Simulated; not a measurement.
**Simulated STM of Fe monolayer on V(110), started antiferromagnetic**

Aim: Tersoff-Hamann images and vacuum spectra of Fe monolayer on V(110), started antiferromagnetic.

Program: an electronic-structure code. Level of theory: plane-wave DFT, PBE, built-in PAW, in the first sound run; inputs show where later runs differ. Results are calculated unless marked as measured.

In doubt: warnings of the run leave room for a lower electronic state, so energies may not be the lowest and differences between runs may mislead.

### Step 1. The starting structure

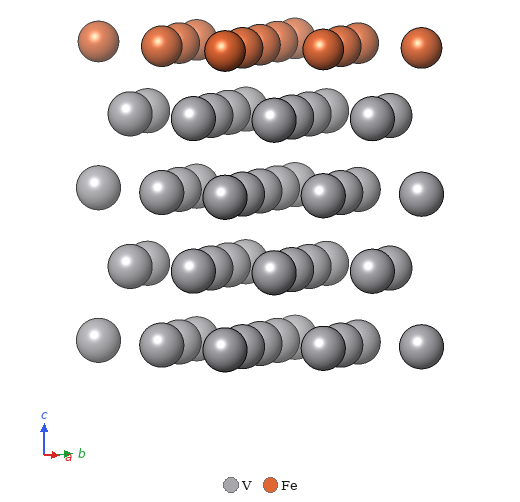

The starting structure, seen from the side, with the c axis up (vanadium grey, iron orange). 2×2×1 cells are drawn. Some periodic images of atoms are drawn too.

The cell holds 10 atoms: 8 V and 2 Fe. Cell: a = 4.271 Å, b = 3.020 Å, c = 25.366 Å, α = 90.0°, β = 90.0°, γ = 90.0°. Vacuum lies along c.

Structure file:

```cif
data_structure
_symmetry_space_group_name_H-M 'P 1'
_symmetry_Int_Tables_number 1
_cell_length_a 4.2709
_cell_length_b 3.0200
_cell_length_c 25.3660
_cell_angle_alpha 90.000
_cell_angle_beta 90.000
_cell_angle_gamma 90.000
_cell_volume 327.18
loop_
_atom_site_label
_atom_site_type_symbol
_atom_site_fract_x
_atom_site_fract_y
_atom_site_fract_z
_atom_site_occupancy
V1 V 0.00000 0.00000 0.33509 1
V2 V 0.50000 0.50000 0.33509 1
V3 V 0.00000 0.50000 0.41928 1
V4 V 0.50000 0.00000 0.41928 1
V5 V 0.00000 0.00000 0.50347 1
V6 V 0.50000 0.50000 0.50347 1
V7 V 0.00000 0.50000 0.58765 1
V8 V 0.50000 0.00000 0.58765 1
Fe9 Fe 0.00000 0.00000 0.66491 1
Fe10 Fe 0.50000 0.50000 0.66491 1
```

### Step 2. Relaxing the slab

The structure is relaxed first, because levels and dipoles at a surface follow the positions of the outer atoms.

Input file input.yaml:

```yaml
crystal:
  lattice:
    - [4.2709249584, 0.0, 0.0]
    - [0.0, 3.02, 0.0]
    - [0.0, 0.0, 25.3659883008]
  atoms:
    - { symbol: V, position: [0.0, 0.0, 0.3350943752] }
    - { symbol: V, position: [0.5, 0.5, 0.3350943752] }
    - { symbol: V, position: [0.0, 0.5, 0.4192804299] }
    - { symbol: V, position: [0.5, 0.0, 0.4192804299] }
    - { symbol: V, position: [0.0, 0.0, 0.5034664846] }
    - { symbol: V, position: [0.5, 0.5, 0.5034664846] }
    - { symbol: V, position: [0.0, 0.5, 0.5876525393] }
    - { symbol: V, position: [0.5, 0.0, 0.5876525393] }
    - { symbol: Fe, position: [0.0, 0.0, 0.6649056248], spin: 3.0 }
    - { symbol: Fe, position: [0.5, 0.5, 0.6649056248], spin: -3.0 }
magnetization:
  spin_polarized: true
kpoints:
  mp_grid: { grid: [7, 9, 1] }
hamiltonian:
  xc: pbe
scf:
  occupations: { method: fermi_dirac, width: 0.1 }
  convergence: { dr2_threshold: 1.0e-08 }
efield:
  axis: 3
  dipole_correction: true
  ramp_position: 0.97
  ramp_width: 0.06
relax:
  f_tol: 0.015
  max_steps: 90
  constraints: [{ sites: [0, 1, 2, 3] }]
output:
  write_potential: true
  write_density: true
  volumetric_format: npy
```

Run with:

```bash
$ dft run input.yaml --threads 4 --pin off --max-ram 6144MiB --backend cpu --events-out ev --progress --plain --runs-dir out
```

Numbers of over 12 decimals in the logs are rounded to 6 here.

What it wrote:

```text
Engine: dft, aarch64-unknown-linux-gnu
Pseudopotentials: kind: paw
Pseudopotential: V, paw, valence charge 13, recommended cutoff 420 eV (normal), V.paw
Pseudopotential: Fe, paw, valence charge 16, recommended cutoff 420 eV (normal), Fe.paw
Functional definition: PBE
  parameter kappa = 0.804
  parameter beta = 0.066725
  exchange = pbe_x(kappa = kappa, mu = beta*pi^2/3)
  correlation = pbe_c(beta = beta)
Crystal: 10 atoms, lattice volume = 327.175 Å³
Basis set: ecut = 420 eV, 6325 PW (Γ), exchange–correlation on 60×48×360 points (8 copies of the dense FFT grid, shifted against one another)
Bands: 86, of which v1, the nominal top of the filled ones, is band 68 counted from 1 (67 counted from 0)
Symmetry: 4 space group operations
k-points: 20 of 63
Non-local potential: V, projectors of the file, l = 0: 3, l = 1: 2, l = 2: 3, l = 3: 1
Non-local potential: Fe, projectors of the file, l = 0: 3, l = 1: 2, l = 2: 3, l = 3: 1
PAW form: soft (Blöchl's): semilocal exchange-correlation on the pseudo side does not see the compensation charge
PAW one-centre angular grid: V, 590 points (default); XC on 64 Gauss nodes
PAW one-centre angular grid: Fe, 590 points (default); XC on 64 Gauss nodes
Initial density: superposition of atomic densities (neutral atoms: chi_scale 0, normalization atom)
Starting moments: Σ|m| = 6 μB on 2 of 10 sites
Initial wavefunctions: pseudopotential atomic-orbital guess
Functional: x = pbe(κ = 0.804, μ = 0.219515), c = pbe(β = 0.066725)
SCF iter   1: F=—  HF=-32266.520125 eV  |F-HF|=—  |Δ(HF+E_count)|=         —  Δρ=4.10e-2 (↑4.10e-2 ↓4.10e-2)  dr2=2.08e2  dr2_m=2.09e-1  M=0.000 μB ∫|m|=6.660 μB  β_m=0.30  ethr=3.10e-3  p=-0.000 e·Å  D=-3.13e-8 V/Å  ΔV_dip=0.00 eV  dr2_dipole=2.64e-1  V_vac-E_F(+/−)=8.98/8.98 eV  ⟨swp⟩=9.0  Hψ=15932  notcnv=0
Mixer restart at iter 1: flushing history
efield: sawtooth ramp at fractional position 0.9700 (set: `efield.ramp_position`, or a place that a band, a saddle search or an elastic batch's reference lends), width 0.0600; the density the first Hamiltonian is built on has a dipole p = -0.000 e·Å; the dipole correction subtracts the counter field D = -3.13e-8 V/Å, which shifts the + side's vacuum level by +0.00 eV against the − side's; the planar-averaged density in the ramp window peaks in size at 1.4e-5 e/Å³
preconditioner: auto → LDOS  [metal: Δε(μ)=0.015 eV  Ē_g=3.664 eV  σ=0.100 eV  W_gap=0.04  n_scr=66 (ndim 8)  ℏωp=15.4 eV  f_vac=0.517  D(μ)=9.00/eV (n_scr^D=58)]
spin=Collinear: LDOS preconditioning applied to the charge; magnetization (m = ρ↑ − ρ↓) channel mixes plain (no charge-response kernel on spin).
SCF iter   2: F=—  HF=-32258.145031 eV  |F-HF|=—  |Δ(HF+E_count)|=    8.38e0  Δρ=2.38e-2 (↑2.38e-2 ↓2.38e-2)  dr2=5.95e1  dr2_m=1.10e-1  M=-0.000 μB ∫|m|=6.705 μB  β_m=0.39  ethr=3.10e-3  p=-0.020 e·Å  D=-1.13e-2 V/Å  ΔV_dip=0.29 eV  dr2_dipole=1.73e0  V_vac-E_F(+/−)=6.85/6.57 eV  ⟨swp⟩=4.1  Hψ=8324  notcnv=0
density mixer auto → msr1: a metal under ldos (density of states about μ 3.02 of a free-electron gas's, 66 screened modes)
SCF iter   3: F=—  HF=-32256.408114 eV  |F-HF|=—  |Δ(HF+E_count)|=    1.74e0  Δρ=1.12e-2 (↑1.12e-2 ↓1.12e-2)  dr2=1.21e1  dr2_m=9.03e-2  M=0.000 μB ∫|m|=6.618 μB  β_m=0.46  ethr=3.10e-3  p=-0.011 e·Å  D=-6.25e-3 V/Å  ΔV_dip=0.16 eV  dr2_dipole=6.52e0  V_vac-E_F(+/−)=4.70/4.54 eV  ⟨swp⟩=4.1  Hψ=7357  notcnv=0
SCF iter   4: F=—  HF=-32256.371175 eV  |F-HF|=—  |Δ(HF+E_count)|=   3.69e-2  Δρ=6.57e-3 (↑6.57e-3 ↓6.53e-3)  dr2=2.86e0  dr2_m=5.96e-2  M=0.001 μB ∫|m|=6.611 μB  β_m=0.55  ethr=3.10e-3  p=0.016 e·Å  D=8.70e-3 V/Å  ΔV_dip=-0.22 eV  dr2_dipole=1.35e0  V_vac-E_F(+/−)=4.87/5.09 eV  ⟨swp⟩=2.2  Hψ=3842  notcnv=0
SCF iter   5: F=—  HF=-32256.455528 eV  |F-HF|=—  |Δ(HF+E_count)|=   8.44e-2  Δρ=4.78e-3 (↑4.78e-3 ↓4.78e-3)  dr2=5.62e-1  dr2_m=5.26e-2  M=0.001 μB ∫|m|=6.519 μB  β_m=0.72  ethr=2.10e-3  p=0.045 e·Å  D=2.50e-2 V/Å  ΔV_dip=-0.63 eV  dr2_dipole=1.37e-1  V_vac-E_F(+/−)=4.48/5.11 eV  ⟨swp⟩=2.7  Hψ=4484  notcnv=0
SCF iter   6: F=—  HF=-32256.481858 eV  |F-HF|=—  |Δ(HF+E_count)|=   2.63e-2  Δρ=3.53e-3 (↑3.51e-3 ↓3.53e-3)  dr2=6.95e-2  dr2_m=1.71e-2  M=0.001 μB ∫|m|=6.468 μB  β_m=0.76  ethr=4.13e-4  p=0.037 e·Å  D=2.05e-2 V/Å  ΔV_dip=-0.52 eV  dr2_dipole=1.64e-3  V_vac-E_F(+/−)=4.36/4.88 eV  ⟨swp⟩=2.4  Hψ=5389  notcnv=0
SCF iter   7: F=—  HF=-32256.521148 eV  |F-HF|=—  |Δ(HF+E_count)|=         —  Δρ=3.69e-3 (↑3.69e-3 ↓3.66e-3)  dr2=1.90e-1  dr2_m=2.57e-2  M=0.000 μB ∫|m|=6.290 μB  β_m=0.76  ethr=5.11e-5  p=0.032 e·Å  D=1.75e-2 V/Å  ΔV_dip=-0.44 eV  dr2_dipole=6.04e-4  V_vac-E_F(+/−)=4.16/4.60 eV  ⟨swp⟩=3.1  Hψ=7782  notcnv=0
SCF iter   8: F=—  HF=-32256.508993 eV  |F-HF|=—  |Δ(HF+E_count)|=   1.22e-2  Δρ=1.65e-3 (↑1.65e-3 ↓1.61e-3)  dr2=2.61e-1  dr2_m=1.55e-3  M=-0.000 μB ∫|m|=6.272 μB  β_m=0.63  ethr=5.11e-5  p=0.027 e·Å  D=1.49e-2 V/Å  ΔV_dip=-0.38 eV  dr2_dipole=5.65e-2  V_vac-E_F(+/−)=4.16/4.54 eV  ⟨swp⟩=2.1  Hψ=5207  notcnv=0
SCF iter   9: F=—  HF=-32256.499690 eV  |F-HF|=—  |Δ(HF+E_count)|=   9.30e-3  Δρ=9.84e-4 (↑9.84e-4 ↓9.83e-4)  dr2=7.09e-2  dr2_m=1.45e-3  M=-0.000 μB ∫|m|=6.296 μB  β_m=0.58  ethr=5.11e-5  p=0.030 e·Å  D=1.64e-2 V/Å  ΔV_dip=-0.42 eV  dr2_dipole=2.50e-2  V_vac-E_F(+/−)=4.26/4.67 eV  ⟨swp⟩=2.0  Hψ=4632  notcnv=0
SCF iter  10: F=—  HF=-32256.499121 eV  |F-HF|=—  |Δ(HF+E_count)|=   5.69e-4  Δρ=3.73e-4 (↑3.70e-4 ↓3.73e-4)  dr2=1.03e-2  dr2_m=1.25e-4  M=0.000 μB ∫|m|=6.296 μB  β_m=0.65  ethr=5.11e-5  p=0.032 e·Å  D=1.79e-2 V/Å  ΔV_dip=-0.45 eV  dr2_dipole=3.10e-3  V_vac-E_F(+/−)=4.31/4.76 eV  ⟨swp⟩=1.0  Hψ=3440  notcnv=0
SCF iter  11: F=—  HF=-32256.499330 eV  |F-HF|=—  |Δ(HF+E_count)|=   2.09e-4  Δρ=2.18e-4 (↑2.18e-4 ↓2.18e-4)  dr2=2.93e-3  dr2_m=3.16e-5  M=0.000 μB ∫|m|=6.292 μB  β_m=0.78  ethr=7.55e-6  p=0.033 e·Å  D=1.83e-2 V/Å  ΔV_dip=-0.46 eV  dr2_dipole=9.27e-4  V_vac-E_F(+/−)=4.31/4.78 eV  ⟨swp⟩=2.0  Hψ=4344  notcnv=0
SCF iter  12: F=—  HF=-32256.499591 eV  |F-HF|=—  |Δ(HF+E_count)|=   2.61e-4  Δρ=1.43e-4 (↑1.43e-4 ↓1.40e-4)  dr2=3.61e-4  dr2_m=3.40e-5  M=-0.000 μB ∫|m|=6.286 μB  β_m=0.71  ethr=2.15e-6  p=0.033 e·Å  D=1.84e-2 V/Å  ΔV_dip=-0.47 eV  dr2_dipole=2.38e-5  V_vac-E_F(+/−)=4.32/4.78 eV  ⟨swp⟩=2.2  Hψ=4591  notcnv=0
SCF iter  13: F=—  HF=-32256.499573 eV  |F-HF|=—  |Δ(HF+E_count)|=   1.79e-5  Δρ=4.58e-5 (↑4.47e-5 ↓4.58e-5)  dr2=2.49e-5  dr2_m=3.37e-6  M=0.000 μB ∫|m|=6.284 μB  β_m=0.73  ethr=2.65e-7  p=0.033 e·Å  D=1.83e-2 V/Å  ΔV_dip=-0.46 eV  dr2_dipole=6.90e-6  V_vac-E_F(+/−)=4.31/4.77 eV  ⟨swp⟩=2.0  Hψ=4606  notcnv=0
[...]
SCF iter   8: F=—  HF=-32256.646105 eV  |F-HF|=—  |Δ(HF+E_count)|=   1.62e-9  Δρ=3.41e-6 (↑3.41e-6 ↓3.33e-6)  dr2=3.40e-7  dr2_m=2.71e-8  M=0.000 μB ∫|m|=5.842 μB  β_m=0.65  ethr=5.83e-10  p=0.039 e·Å  D=2.15e-2 V/Å  ΔV_dip=-0.55 eV  dr2_dipole=1.67e-7  V_vac-E_F(+/−)=4.25/4.79 eV  ⟨swp⟩=2.0  Hψ=4583  notcnv=0
SCF iter   9: F=—  HF=-32256.646105 eV  |F-HF|=—  |Δ(HF+E_count)|=   3.53e-8  Δρ=2.41e-6 (↑2.41e-6 ↓2.40e-6)  dr2=1.99e-8  dr2_m=1.52e-8  M=-0.000 μB ∫|m|=5.842 μB  β_m=0.82  ethr=2.50e-10  p=0.039 e·Å  D=2.15e-2 V/Å  ΔV_dip=-0.55 eV  dr2_dipole=3.80e-9  V_vac-E_F(+/−)=4.25/4.79 eV  ⟨swp⟩=2.0  Hψ=4661  notcnv=0
SCF iter  10: F=—  HF=-32256.646105 eV  |F-HF|=—  |Δ(HF+E_count)|=   1.81e-8  Δρ=2.15e-6 (↑2.15e-6 ↓2.07e-6)  dr2=2.62e-8  dr2_m=1.10e-8  M=-0.000 μB ∫|m|=5.842 μB  β_m=0.82  ethr=1.46e-11  p=0.039 e·Å  D=2.15e-2 V/Å  ΔV_dip=-0.55 eV  dr2_dipole=9.22e-9  V_vac-E_F(+/−)=4.25/4.79 eV  ⟨swp⟩=3.2  Hψ=6363  notcnv=0
SCF iter  11: F=—  HF=-32256.646105 eV  |F-HF|=—  |Δ(HF+E_count)|=   2.39e-8  Δρ=3.14e-6 (↑2.98e-6 ↓3.14e-6)  dr2=5.65e-8  dr2_m=1.55e-8  M=-0.000 μB ∫|m|=5.843 μB  β_m=0.69  ethr=1.46e-11  p=0.039 e·Å  D=2.15e-2 V/Å  ΔV_dip=-0.55 eV  dr2_dipole=7.84e-10  V_vac-E_F(+/−)=4.25/4.79 eV  ⟨swp⟩=2.6  Hψ=6229  notcnv=0
SCF iter  12: F=—  HF=-32256.646105 eV  |F-HF|=—  |Δ(HF+E_count)|=   7.06e-9  Δρ=2.51e-6 (↑2.13e-6 ↓2.51e-6)  dr2=4.09e-8  dr2_m=8.20e-9  M=-0.000 μB ∫|m|=5.844 μB  β_m=0.61  ethr=1.46e-11  p=0.039 e·Å  D=2.15e-2 V/Å  ΔV_dip=-0.55 eV  dr2_dipole=7.38e-9  V_vac-E_F(+/−)=4.25/4.79 eV  ⟨swp⟩=3.4  Hψ=6975  notcnv=0
SCF iter  13: F=—  HF=-32256.646105 eV  |F-HF|=—  |Δ(HF+E_count)|=   3.50e-9  Δρ=1.27e-6 (↑1.27e-6 ↓1.21e-6)  dr2=2.93e-9  dr2_m=3.79e-9  M=-0.000 μB ∫|m|=5.844 μB  β_m=0.76  ethr=1.46e-11  p=0.039 e·Å  D=2.15e-2 V/Å  ΔV_dip=-0.55 eV  dr2_dipole=2.74e-10  V_vac-E_F(+/−)=4.25/4.79 eV  ⟨swp⟩=2.1  Hψ=6415  notcnv=0
SCF iter  14: F=-32256.646105 eV  HF=-32256.646105 eV  |F-HF|=1.38e-9  |Δ(HF+E_count)|=   1.05e-8  Δρ=8.55e-7 (↑8.38e-7 ↓8.55e-7)  dr2=1.70e-9  dr2_m=1.81e-9  M=-0.000 μB ∫|m|=5.844 μB  ethr=2.16e-12  p=0.039 e·Å  D=2.15e-2 V/Å  ΔV_dip=-0.55 eV  dr2_dipole=4.15e-11  V_vac-E_F(+/−)=4.25/4.79 eV  ⟨swp⟩=6.1  Hψ=21240  notcnv=0
SCF 5 converged in 14 iterations: F = -32256.646105 eV  dr2 = 1.70e-9
relax step   5: F+E_penalty+E_count = -32256.64610546 eV  Δ(F+E_penalty+E_count) = -2.783e-4 eV  max|allowed force component| = 5.121e-4 eV/Å  Δτ_max = 0.0089 Å  (14 SCF iters, accepted)
NSCF: frozen V_eff on 20 k-points
the band table was solved once a step of the walk had ended and its energy, with any forces and stress, was formed, with the checks that follow a solve (14688 applications of the Hamiltonian). They found nothing against the state; the energy, forces and stress were not computed again (output.eigenvalues in the input reference)
WARN: The output density's exchange-correlation potential varies sharply where the density is thin. Do not read a vacuum level from v_tot or v_xc, or from such a field of the output density. On a cell that repeats whose density bears no net charge and no dipole along the vacuum's axis use v_es (v_loc + v_h of the components); under efield.dipole_correction with no amplitude use v_es + v_field, which holds any externa [...]
WARN: an SCF from ferromagnetic starting moments (0.00, 0.00, 0.00, 0.00, 0.00, 0.00, 0.00, 0.00, -3.00, -3.00 Bohr magnetons, atom by atom) was not made, by what the run has read of turns of its moments that order reads lower: the deck asks for what bars it, or types moments that do (magnetization.spin_polarized, in the input reference, names some of the keys), or the run goes by scf.lower_state_search: light, the default, which as a rule tries one only behind a close that has lost an order of both signs, or on which an open d or half-filled 4f shell of a PAW file has lost a moment that was set nearer to Hund's than to what is left; [rest of the remark cut]
SCF converged after 14 iterations
Magnetization: -0.0000 μB (68.0000 up, 68.0000 down)
Absolute magnetization: 5.8445 μB (∫|ρ↑−ρ↓|, with the PAW one-centre terms)
Spin contamination: 1.9060 ħ² per cell (⟨S²⟩ above its minimum at these occupations)
Per-site moments (μB) at R_I (Å): [(-0.059602, 1.078851), (0.059602, 1.078851), (0.032029, 1.056363), (-0.032029, 1.056363), (0.121101, 1.056363), (-0.121101, 1.056363), (-0.428748, 0.967540), (0.428753, 0.967540), (1.972865, 0.967540), (-1.972888, 0.967540)]
Free energy (F): -32256.646105 eV
Harris-Foulkes:  -32256.646105 eV  (|F-HF|=1.38e-9)
Internal energy: -32256.139348 eV  (E = F + TS)
E sigma→0 (E₀):  -32256.392727 eV
Entropy (-TS):   -0.506758 eV (-50.676 meV/atom)
Fermi energy:    4.203711 eV
Dipole field:    D = 0.021498 V/Å  (p = 0.038870 e·Å, saw-weighted, corrected)
Work function:   Φ+ = 4.2458 eV   Φ− = 4.7911 eV
Levels:          The Fermi level and band energies are counted from a zero that moves with the ramp; work functions are not
--- Per-component energies (eV) ---
  E_band       = -3337.108186
  E_kinetic    = 3384.565452
  E_local      = -206577.946088  (includes V_loc(G=0)·N_el)
  E_nonlocal   = 78.300471
  E_hartree    = 101791.656905
  E_xc         = -1273.209611
  E_vxc        = -1618.143016  (∫ρ·V_xc dr)
  E_paw        = -11638.035849  (= ΣΔE_a)
  E_vpaw       = -2186.755739  (= ΣTr[D̂ρ^β])
  E_aug_tail   = 0.003803  (compensation charges beyond the density's cutoff)
  E_efield     = 0.000418  (sawtooth field / dipole correction)
  E_vefield    = -0.450000  (∫n·V_field dr)
  E_ewald      = 81978.525152
  E_smearing   = -0.506758  (= −TS)
  E_closure    = -0.000000  (closes the sum)
  Σ components = -32256.646105   (vs F -32256.646105, Δ=0.00e0)
--- Forces (eV/Å), atoms counted from 1 ---
  atom   1  V      0.00000000     0.00000000     0.49833422
  atom   2  V      0.00000000     0.00000000     0.49833351
  atom   3  V     -0.00000000     0.00000000    -0.49840522
  atom   4  V     -0.00000000     0.00000000    -0.49840615
  atom   5  V      0.00000000     0.00000000     0.00001980
  atom   6  V      0.00000000     0.00000000     0.00002754
  atom   7  V     -0.00000000     0.00000000    -0.00045613
  atom   8  V     -0.00000000     0.00000000    -0.00047836
  atom   9  Fe     0.00000000     0.00000000     0.00051209
  atom  10  Fe     0.00000000     0.00000000     0.00051126
  max |Σ_I F_I| component: 7.44e-6 eV/Å
--- Band table (eV; the first three rows and the last of 40) ---
  k-point 0 ↑: bands = [... 64 lower, 4.3124, 4.4116, 4.4281, 4.5694, 4.6287, 4.7094, 4.8571, 5.1264, ... 14 higher]
  k-point 1 ↑: bands = [... 64 lower, 4.2025, 4.2174, 4.3511, 4.3740, 4.5124, 4.6612, 4.7530, 4.8117, ... 14 higher]
  k-point 2 ↑: bands = [... 64 lower, 3.7626, 3.8326, 4.0632, 4.1678, 4.3207, 4.3989, 4.5822, 4.6551, ... 14 higher]
  k-point 19 ↓: bands = [... 64 lower, 3.8860, 4.1799, 4.3336, 4.3540, 4.5222, 4.5916, 4.8130, 5.0476, ... 14 higher]
--- Relaxed structure (5 steps of the walk, 5 accepted, 0 SCFs on fresh bases) ---
  F+E_penalty+E_count = -32256.64610546 eV   max|allowed force component| = 5.121e-4 eV/Å
  atoms:
    - { symbol: V, position: [0.0, 0.0, 0.3350943752] }
    - { symbol: V, position: [0.5, 0.5, 0.3350943752] }
    - { symbol: V, position: [0.0, 0.5, 0.419280] }
    - { symbol: V, position: [0.5, 0.0, 0.419280] }
    - { symbol: V, position: [-2.6174659489668606e-18, 0.0, 0.500820] }
    - { symbol: V, position: [0.5, 0.5, 0.500820] }
    - { symbol: V, position: [-2.6678605141983757e-18, 0.5, 0.584955] }
    - { symbol: V, position: [0.5, 0.0, 0.584955] }
    - { symbol: Fe, position: [-9.09158120201798e-18, 0.0, 0.655714] }
    - { symbol: Fe, position: [0.5, 0.5, 0.655714] }
```

Run time: 5.9 min. Hardware: 4 threads of Arm Neoverse V1, shared host; peak memory 1.5 GiB; 23 min of CPU time.

Relaxation path:

```csv
step,energy less that of the first step (eV),largest force component (eV/Å)
1,0.0000,0.7279
2,-0.1040,0.4389
3,-0.1459,0.0585
4,-0.1463,0.0274
5,-0.1465,0.0005
```

Forces are held to the 4 operations that the run works with; a distortion that breaks them can't arise in this run.

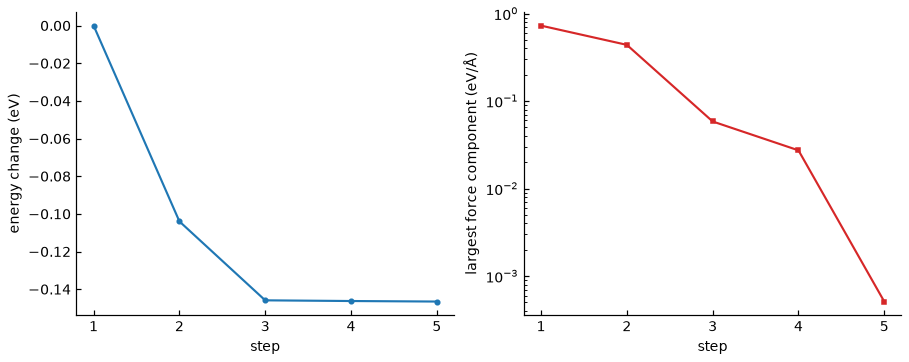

Energy and largest force along the relaxation.

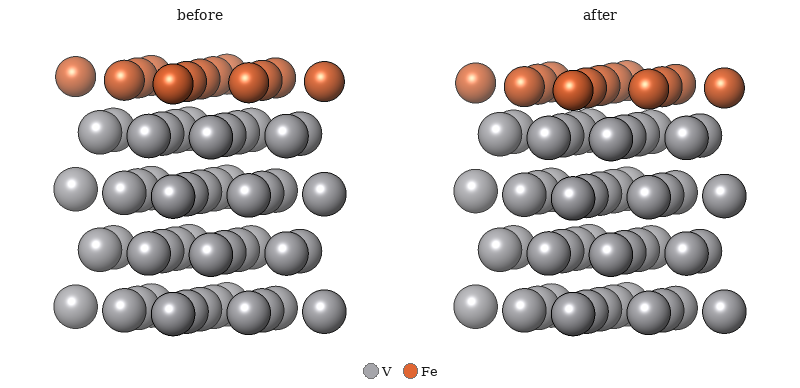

The structure before and after the relaxation, drawn at the same scale.

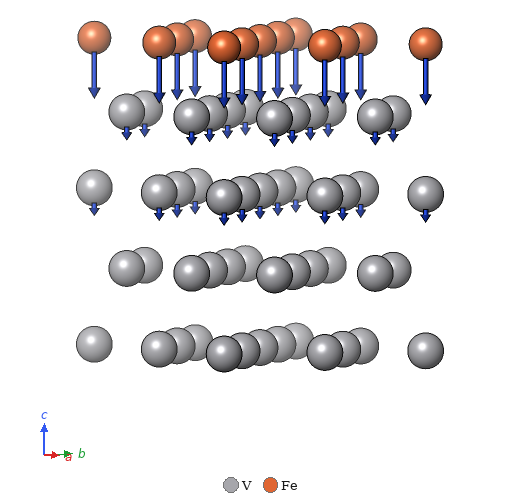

Displacements in the relaxation, exaggerated; the longest in the cell stands for 0.23 Å. 2×2×1 cells are drawn. Some periodic images of atoms are drawn too.

The atoms that moved most (Å):

```csv
atom,dx,dy,dz,length
Fe9,0.000,0.000,-0.233,0.233
Fe10,0.000,0.000,-0.233,0.233
V7,0.000,0.000,-0.068,0.068
V8,0.000,0.000,-0.068,0.068
V5,0.000,0.000,-0.067,0.067
V6,0.000,0.000,-0.067,0.067
```

Numbers from this step:

```
energy at zero smearing        : -32256.3927 eV
work function, upper face      : 4.246 eV
work function, lower face      : 4.791 eV
dipole along the normal        : 0.03887 e·Å
step between the vacuum levels : -0.5453 eV
```

(Continued in part 2 of 3.)

[Logs are printed without paths, hosts, clocks, repeated set-up lines and the standing remarks that a program may print on its own settings, such as how far it seeks lower states.]

[Hosts, paths, dates, database ids (printed as entryN), source tags and the programs' standing remarks are cut or masked in the printed files.]
